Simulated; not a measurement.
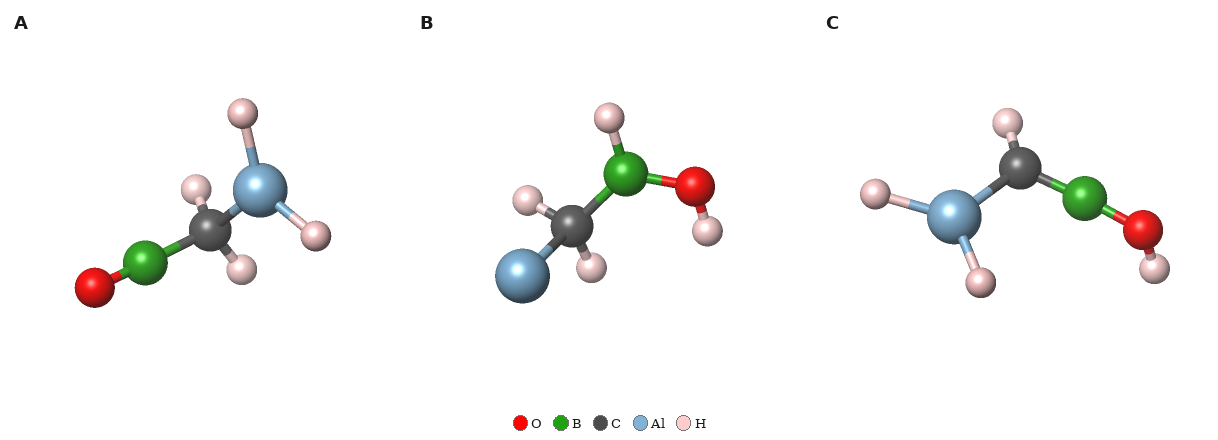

3 stationary structures of one formula. Geometries: PBE-D4/def2-SVP. Electronic energies: PBE-D4/def2-SVP, without zero-point energy. No frequency run is at hand to confirm each as a minimum. Each is one conformer, not always the lowest.

### Which is lowest in energy, and by how much?

A is lowest; B lies 15.0 kcal/mol above it (C1), C lies 31.7 kcal/mol above it (C1).

Run times: 3 timed runs behind this (inputs of 8 atoms) needed 16 to 42 s of wall time each, on 2 threads of Arm Neoverse V1 or Arm Neoverse V2. The hosts were shared with other jobs. The program was a development build.
